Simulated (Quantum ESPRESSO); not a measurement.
## Run report: Na$_{2}$ZrS$_{2}$, relaxation of cell and atoms

The run: relaxation of cell and atoms of Na$_{2}$ZrS$_{2}$ (P-3m1, 5 atoms in the cell). Method and program: Kohn-Sham DFT of a periodic cell, PBE with D3(BJ) two-body, PseudoDojo 0.5 SR PBE stringent (Quantum ESPRESSO 7.5).

The structure was built on a prototype by a generator; it need not be a known phase. The run did not end well.

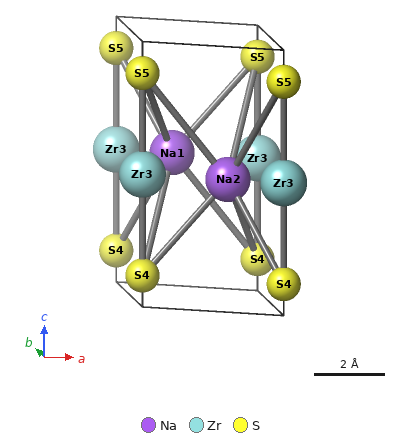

*The input geometry (ball-and-stick view of the cell of the calculation, seen slightly off an axis; atoms are numbered from 1 in the order of the input). An atom can appear more than once, as a periodic image.*

Input file
```
&CONTROL
  calculation = 'vc-relax'
  prefix = 'pwscf'
  outdir = './tmp'
  pseudo_dir = './pseudo'
  tprnfor = .true.
  tstress = .true.
  disk_io = 'low'
  nstep = 40
  forc_conv_thr = 0.0004
  etot_conv_thr = 1d-05
/
&SYSTEM
  ibrav = 0
  nat = 5
  ntyp = 3
  ecutwfc = 90
  nbnd = 30
  occupations = 'smearing'
  smearing = 'fd'
  degauss = 0.00999582
  vdw_corr = 'grimme-d3'
  dftd3_version = 4
  dftd3_threebody = .false.
/
&ELECTRONS
  conv_thr = 1d-09
  electron_maxstep = 120
  mixing_beta = 0.5
/
&IONS
  ion_dynamics = 'bfgs'
/
&CELL
  cell_dynamics = 'bfgs'
  press = 0
  press_conv_thr = 0.3
/
ATOMIC_SPECIES
Na    22.9898 Na.upf
Zr    91.2240 Zr.upf
S     32.0600 S.upf
CELL_PARAMETERS angstrom
   4.3308393600    0.0000000000    0.0000000000
  -2.1654196800    3.7506169000    0.0000000000
   0.0000000000    0.0000000000    7.7629703500
ATOMIC_POSITIONS crystal
Na     0.3333333300    0.6666666700    0.5294133100
Na     0.6666666700    0.3333333300    0.4705866900
Zr     0.0000000000    0.0000000000    0.5000000000
S      0.0000000000    0.0000000000    0.1189170200
S      0.0000000000    0.0000000000    0.8810829800
K_POINTS automatic
3 3 2 0 0 0
```

Launch command:
```bash
OMP_NUM_THREADS=1 pw.x -in pw.in > pw.out
```

Output
```
This program is part of the open-source Quantum ESPRESSO suite
     for quantum simulation of materials; please cite
         "P. Giannozzi et al., J. Phys.:Condens. Matter 21 395502 (2009);
         "P. Giannozzi et al., J. Phys.:Condens. Matter 29 465901 (2017);
         "P. Giannozzi et al., J. Chem. Phys. 152 154105 (2020);
          URL
     in publications or presentations arising from this work. More details at

     Message from routine setup:
     using ibrav=0 with symmetry is DISCOURAGED, use correct ibrav instead

     G-vector sticks info
     --------------------
     sticks:   dense  smooth     PW     G-vecs:    dense   smooth      PW
     Sum        1663    1663    463                98267    98267   14525

     Using Slab Decomposition

     bravais-lattice index     =            0
     lattice parameter (alat)  =       8.1841  a.u.
     unit-cell volume          =     850.9407 (a.u.)^3
     number of atoms/cell      =            5
     number of atomic types    =            3
     number of electrons       =        42.00
     number of Kohn-Sham states=           30
     kinetic-energy cutoff     =      90.0000  Ry
     charge density cutoff     =     360.0000  Ry
     scf convergence threshold =      1.0E-09
     mixing beta               =       0.5000
     number of iterations used =            8  plain     mixing
     energy convergence thresh.=      1.0E-05
     force convergence thresh. =      4.0E-04
     press convergence thresh. =      3.0E-01
     Exchange-correlation= PBE
                           (   1   4   3   4   0   0   0)
     nstep                     =           40

     celldm(1)=   8.184100  celldm(2)=   0.000000  celldm(3)=   0.000000
     celldm(4)=   0.000000  celldm(5)=   0.000000  celldm(6)=   0.000000

     crystal axes: (cart. coord. in units of alat)
               a(1) = (   1.000000   0.000000   0.000000 )
               a(2) = (  -0.500000   0.866025   0.000000 )
               a(3) = (   0.000000   0.000000   1.792486 )

     reciprocal axes: (cart. coord. in units 2 pi/alat)
               b(1) = (  1.000000  0.577350 -0.000000 )
               b(2) = (  0.000000  1.154701  0.000000 )
               b(3) = (  0.000000 -0.000000  0.557884 )

     PseudoPot. # 1 for Na read from file:
     Na.upf
     Pseudo is Norm-conserving, Zval =  9.0
     Generated using ONCVPSP code by D. R. Hamann
     Using radial grid of 1992 points,  4 beta functions with:
                l(1) =   0
                l(2) =   0
                l(3) =   1
                l(4) =   1

     PseudoPot. # 2 for Zr read from file:
     Zr.upf
     Pseudo is Norm-conserving + core correction, Zval = 12.0
     Generated using ONCVPSP code by D. R. Hamann
     Using radial grid of 1622 points,  6 beta functions with:
                l(1) =   0
                l(2) =   0
                l(3) =   1
                l(4) =   1
                l(5) =   2
                l(6) =   2

     PseudoPot. # 3 for S  read from file:
     S.upf
     Pseudo is Norm-conserving + core correction, Zval =  6.0
     Generated using ONCVPSP code by D. R. Hamann
     Using radial grid of 1148 points,  6 beta functions with:
                l(1) =   0
                l(2) =   0
                l(3) =   1
                l(4) =   1
                l(5) =   2
                l(6) =   2

     atomic species   valence    mass     pseudopotential
     Na                9.00    22.98980     Na( 1.00)
     Zr               12.00    91.22400     Zr( 1.00)
     S                 6.00    32.06000     S ( 1.00)

     12 Sym. Ops., with inversion, found

   Cartesian axes

     site n.     atom                  positions (alat units)
         1        Na     tau(   1) = (  -0.0000000   0.5773503   0.9489661  )
         2        Na     tau(   2) = (   0.5000000   0.2886751   0.8435202  )
         3        Zr     tau(   3) = (   0.0000000   0.0000000   0.8962432  )
         4        S      tau(   4) = (   0.0000000   0.0000000   0.2131571  )
         5        S      tau(   5) = (   0.0000000   0.0000000   1.5793292  )

     --------------------------------------------
     DFT-D3 Dispersion Correction (no 3-body):
     --------------------------------------------
       Reference C6 values for interpolation:

         atom   Coordination number   C6
         Na         0.000          3216.06
         Na         0.968           372.21
         S          0.000           268.01
         S          0.995           261.99
         S          1.990           251.62
         Zr         0.000          3645.44
         Zr         1.935          1137.36
         Zr         3.911           917.38

       Values used:

         atom   Coordination number  R0_AB[au]  C6      C8
         Na         7.187            3.504    372.21  48432.19
         Na         7.187            3.504    372.21  48432.19
         Zr         8.302            3.836    917.38 152111.45
         S          2.317            3.128    251.64  12327.96
         S          2.317            3.128    251.64  12327.96

         Molecular C6 ( Ry / a.u.^6 ) =      9749.78

     number of k points=     6  Fermi-Dirac smearing, width (Ry)=  0.0100
                       cart. coord. in units 2pi/alat
        k(    1) = (   0.0000000   0.0000000   0.0000000), wk =   0.1111111
        k(    2) = (   0.0000000   0.0000000  -0.2789422), wk =   0.1111111
        k(    3) = (   0.0000000   0.3849002   0.0000000), wk =   0.6666667
        k(    4) = (   0.0000000   0.3849002  -0.2789422), wk =   0.6666667
        k(    5) = (   0.3333333   0.5773503   0.0000000), wk =   0.2222222
        k(    6) = (   0.3333333   0.5773503  -0.2789422), wk =   0.2222222

     Dense  grid:    98267 G-vectors     FFT dimensions: (  50,  50,  90)

     Initial potential from superposition of free atoms

     starting charge      41.9850, renormalised to      42.0000
     Starting wfcs are   28 randomized atomic wfcs +    2 random wfcs

     Self-consistent Calculation

     iteration #  1     ecut=    90.00 Ry     beta= 0.50
     Davidson diagonalization with overlap
     ethr =  1.00E-02,  avg # of iterations =  5.8

     total energy              =    -326.24690302 Ry
     estimated scf accuracy    <       2.07730626 Ry

     iteration #  2     ecut=    90.00 Ry     beta= 0.50
     Davidson diagonalization with overlap
     ethr =  4.95E-03,  avg # of iterations =  5.2

     total energy              =    -326.63495293 Ry
     estimated scf accuracy    <      13.78378258 Ry

     iteration #  3     ecut=    90.00 Ry     beta= 0.50
     Davidson diagonalization with overlap
     ethr =  4.95E-03,  avg # of iterations =  3.3

     total energy              =    -327.54557431 Ry
     estimated scf accuracy    <       0.94037158 Ry

     iteration #  4     ecut=    90.00 Ry     beta= 0.50
     Davidson diagonalization with overlap
     ethr =  2.24E-03,  avg # of iterations =  3.5

     total energy              =    -327.50552793 Ry
     estimated scf accuracy    <       0.27336937 Ry

     iteration #  5     ecut=    90.00 Ry     beta= 0.50
     Davidson diagonalization with overlap
     ethr =  6.51E-04,  avg # of iterations =  3.0

     total energy              =    -327.53041189 Ry
     estimated scf accuracy    <       0.43300101 Ry

     iteration #  6     ecut=    90.00 Ry     beta= 0.50
     Davidson diagonalization with overlap
     ethr =  6.51E-04,  avg # of iterations =  1.0

     total energy              =    -327.55835603 Ry
     estimated scf accuracy    <       0.00558263 Ry

     iteration #  7     ecut=    90.00 Ry     beta= 0.50
     Davidson diagonalization with overlap
     ethr =  1.33E-05,  avg # of iterations =  7.0

     total energy              =    -327.55877465 Ry
     estimated scf accuracy    <       0.00002781 Ry

     iteration #  8     ecut=    90.00 Ry     beta= 0.50
     Davidson diagonalization with overlap
     ethr =  6.62E-08,  avg # of iterations =  4.7

     total energy              =    -327.55858569 Ry
     estimated scf accuracy    <       0.00210468 Ry

     iteration #  9     ecut=    90.00 Ry     beta= 0.50
     Davidson diagonalization with overlap
     ethr =  6.62E-08,  avg # of iterations =  3.7

     total energy              =    -327.55876433 Ry
     estimated scf accuracy    <       0.00018471 Ry

     iteration # 10     ecut=    90.00 Ry     beta= 0.50
     Davidson diagonalization with overlap
     ethr =  6.62E-08,  avg # of iterations =  1.3

     total energy              =    -327.55876611 Ry
     estimated scf accuracy    <       0.00001778 Ry

[... 100 further cycles ...]
     iteration #  2     ecut=    90.00 Ry     beta= 0.50
     Davidson diagonalization with overlap
     ethr =  1.05E-04,  avg # of iterations =  3.0

     total energy              =    -328.13319347 Ry
     estimated scf accuracy    <       0.32547715 Ry

     iteration #  3     ecut=    90.00 Ry     beta= 0.50
     Davidson diagonalization with overlap
     ethr =  1.05E-04,  avg # of iterations =  2.2

     total energy              =    -328.15926999 Ry
     estimated scf accuracy    <       0.00767910 Ry

     iteration #  4     ecut=    90.00 Ry     beta= 0.50
     Davidson diagonalization with overlap
     ethr =  1.83E-05,  avg # of iterations =  2.0

     total energy              =    -328.15982665 Ry
     estimated scf accuracy    <       0.00039387 Ry

     iteration #  5     ecut=    90.00 Ry     beta= 0.50
     Davidson diagonalization with overlap
     ethr =  9.38E-07,  avg # of iterations =  4.3

     total energy              =    -328.15991106 Ry
     estimated scf accuracy    <       0.00012696 Ry

     iteration #  6     ecut=    90.00 Ry     beta= 0.50
     Davidson diagonalization with overlap
     ethr =  3.02E-07,  avg # of iterations =  1.3

     total energy              =    -328.15992515 Ry
     estimated scf accuracy    <       0.00000271 Ry

     iteration #  7     ecut=    90.00 Ry     beta= 0.50
     Davidson diagonalization with overlap
     ethr =  6.45E-09,  avg # of iterations =  3.7

     total energy              =    -328.15992544 Ry
     estimated scf accuracy    <       0.00000068 Ry

     iteration #  8     ecut=    90.00 Ry     beta= 0.50
     Davidson diagonalization with overlap
     ethr =  1.61E-09,  avg # of iterations =  2.0

     total energy              =    -328.15992552 Ry
     estimated scf accuracy    <          7.6E-09 Ry

     iteration #  9     ecut=    90.00 Ry     beta= 0.50
     Davidson diagonalization with overlap
     ethr =  1.80E-11,  avg # of iterations =  4.0

     total energy              =    -328.15992552 Ry
     estimated scf accuracy    <          2.1E-09 Ry

     iteration # 10     ecut=    90.00 Ry     beta= 0.50
     Davidson diagonalization with overlap
     ethr =  4.92E-12,  avg # of iterations =  2.7

     total energy              =    -328.15992552 Ry
     estimated scf accuracy    <          2.6E-09 Ry

     iteration # 11     ecut=    90.00 Ry     beta= 0.50
     Davidson diagonalization with overlap
     ethr =  4.92E-12,  avg # of iterations =  1.2

     End of self-consistent calculation

          k = 0.0000 0.0000 0.0000 ( 12309 PWs)   bands (ev):

   -50.5745 -50.5736 -47.2801 -25.4288 -25.4288 -25.3305 -22.4823 -22.4752
   -22.4092 -22.4092 -22.3963 -22.3963 -10.5751  -9.1137  -2.6421  -0.3370
    -0.3370  -0.1761  -0.1761  -0.0518   2.2131   2.3062   2.3062   4.7708
     4.7708   5.2579   5.5582   6.7230   6.7230   7.6021

          k = 0.0000 0.0000-0.2928 ( 12296 PWs)   bands (ev):

   -50.5746 -50.5736 -47.2801 -25.4288 -25.4288 -25.3307 -22.4819 -22.4755
   -22.4066 -22.4066 -22.3998 -22.3998 -10.0644  -9.8330  -0.9274  -0.7622
    -0.7622  -0.2310   0.0950   0.4721   0.4721   2.3109   2.3109   4.0676
     4.0676   4.2959   7.1674   7.1674   7.3711   8.0498

          k = 0.0000 0.3045-0.0000 ( 12270 PWs)   bands (ev):

   -50.5743 -50.5738 -47.2801 -25.4293 -25.4292 -25.3307 -22.4808 -22.4770
   -22.4050 -22.3969 -22.3941 -22.3939 -10.5610  -9.1011  -2.6098  -0.6577
    -0.5560  -0.3804  -0.2526   0.8962   2.1766   2.2696   2.7340   3.9563
     4.6959   4.7565   5.6110   6.2797   6.3580   7.1827

          k = 0.0000 0.3045-0.2928 ( 12250 PWs)   bands (ev):

   -50.5743 -50.5737 -47.2801 -25.4293 -25.4292 -25.3309 -22.4805 -22.4771
   -22.4015 -22.3976 -22.3932 -22.3929 -10.0508  -9.8194  -1.0210  -0.8956
    -0.8135  -0.1600  -0.0397   0.3934   1.0175   2.2363   2.7395   3.8747
     4.0345   4.1821   5.4187   5.8794   6.9294   7.3972

          k = 0.2637 0.4567-0.0000 ( 12228 PWs)   bands (ev):

   -50.5740 -50.5740 -47.2801 -25.4295 -25.4295 -25.3308 -22.4787 -22.4787
   -22.4010 -22.3958 -22.3958 -22.3932 -10.5540  -9.0947  -2.5947  -0.5799
    -0.5799  -0.5169  -0.5169   1.9376   2.1837   2.1837   2.2930   4.0032
     4.0032   4.7074   4.7074   7.2120   7.2120   7.7142

          k = 0.2637 0.4567-0.2928 ( 12312 PWs)   bands (ev):

   -50.5740 -50.5740 -47.2801 -25.4295 -25.4295 -25.3310 -22.4789 -22.4789
   -22.4029 -22.3965 -22.3965 -22.3926 -10.0439  -9.8126  -0.9919  -0.9919
    -0.8832  -0.0602   0.0356   0.0356   1.9599   2.2848   2.2848   3.8934
     3.8934   4.1975   4.1975   6.6985   6.6985   7.9139

     the Fermi energy is     2.1211 ev

!    total energy              =    -328.15992552 Ry
     estimated scf accuracy    <          6.4E-11 Ry
     smearing contrib. (-TS)   =      -0.02493976 Ry
     internal energy E=F+TS    =    -328.13498577 Ry

     The total energy is F=E-TS. E is the sum of the following terms:
     one-electron contribution =    -273.18455598 Ry
     hartree contribution      =     140.68587141 Ry
     xc contribution           =     -59.85798688 Ry
     ewald contribution        =    -135.71822855 Ry
     DFT-D3 Dispersion         =      -0.06008577 Ry

     convergence has been achieved in  11 iterations

     Forces acting on atoms (cartesian axes, Ry/au):

     atom    1 type  1   force =    -0.00000000    0.00000000    0.02900827
     atom    2 type  1   force =     0.00000000   -0.00000000   -0.02900827
     atom    3 type  2   force =     0.00000000    0.00000000    0.00000000
     atom    4 type  3   force =     0.00000000   -0.00000000    0.00205415
     atom    5 type  3   force =    -0.00000000    0.00000000   -0.00205415

     Total force =     0.041127     Total SCF correction =     0.000014

     Computing stress (Cartesian axis) and pressure

          total   stress  (Ry/bohr**3)                   (kbar)     P=      -40.45
  -0.00041978  -0.00000000   0.00000000          -61.75       -0.00        0.00
   0.00000000  -0.00041978   0.00000000            0.00      -61.75        0.00
   0.00000000   0.00000000   0.00001473            0.00        0.00        2.17

     Energy error            =      1.5E-02 Ry
     Gradient error          =      2.9E-02 Ry/Bohr
     Cell gradient error     =      6.2E+01 kbar

     number of scf cycles    =  13
     number of bfgs steps    =  12

     enthalpy           old  =    -328.1444866251 Ry
     enthalpy           new  =    -328.1599255225 Ry

     CASE: enthalpy          _new < enthalpy          _old

     WARNING: info= 20 for Hessian

     WARNING: bfgs curvature condition failed, Theta= 0.822
     new trust radius        =       0.5467214960 bohr
     new conv_thr            =       0.0000000007 Ry

     new unit-cell volume =   1347.65730 a.u.^3 (   199.70221 Ang^3 )
     density =      1.67402 g/cm^3

CELL_PARAMETERS (angstrom)
   5.526902136   0.000032847   0.000000000
  -2.763422621   4.786454073   0.000000000
   0.000000000   0.000000000   7.548935348

ATOMIC_POSITIONS (crystal)
Na               0.3333333300        0.6666666700        0.6740006541
Na               0.6666666700        0.3333333300        0.3259993459
Zr              -0.0000000000       -0.0000000000        0.5000000000
S                0.0000000000        0.0000000000        0.1930212360
S                0.0000000000        0.0000000000        0.8069787640

 %%%%%%%%%%%%%%%%%%%%%%%%%%%%%%%%%%%%%%%%%%%%%%%%%%%%%%%%%%%%%%%%%%%%%%%%%%%%%%
     Error in routine checkallsym (2):
     not orthogonal operation
 %%%%%%%%%%%%%%%%%%%%%%%%%%%%%%%%%%%%%%%%%%%%%%%%%%%%%%%%%%%%%%%%%%%%%%%%%%%%%%

     stopping ...
```

What the run reported

- outcome: ended with an error
- space group (tolerance 0.01 Å): P-3m1 (164)
- hardware: 1 thread of Intel Xeon (Granite Rapids), 16 GiB of memory available, shared host
- wall time: 4.2 min
- peak memory: 0.19 GiB

What went wrong

The run ended with an error. Further notes kept with the run: checkallsym (2): not orthogonal operation; negative rho. Points of doubt noted for this run: coarse mesh.
